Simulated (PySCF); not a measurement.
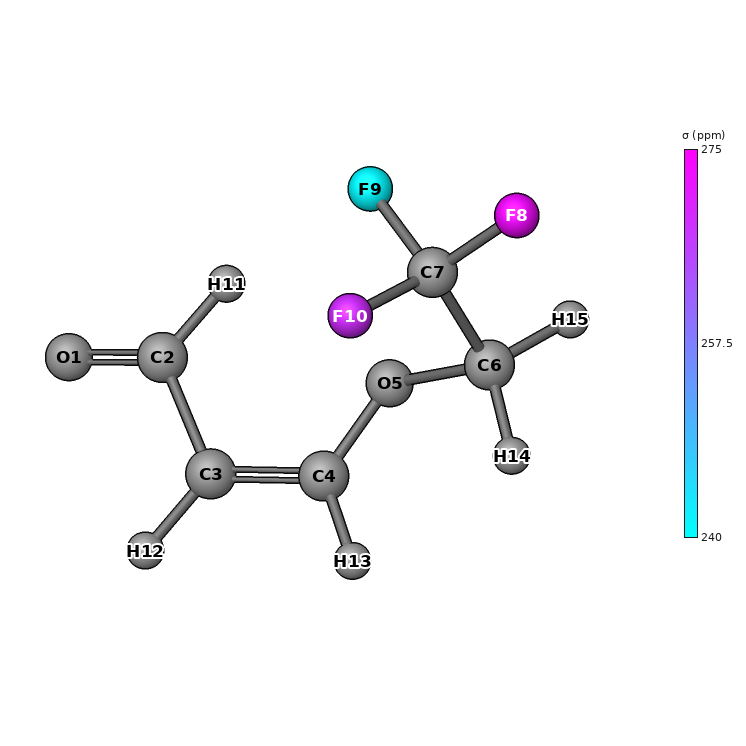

Atoms are coloured by their isotropic NMR shieldings (F only, the others grey). Geometry: a frame of a GFN2-xTB molecular-dynamics simulation, not a minimum. Properties computed with GIAO PBE0/pcSseg-1 NMR shielding, non-relativistic, gas phase (PySCF 2.14.0).

Give the isotropic NMR shieldings of the F atoms atom by atom.

| atom | σ (ppm) |
| --- | --- |
| F8 | 273.2 |
| F9 | 240.9 |
| F10 | 268.6 |

Cost: the PBE0/pcSseg-1 NMR shielding run behind this (15 atoms in its input) took 81 s on one thread (processor not recorded).
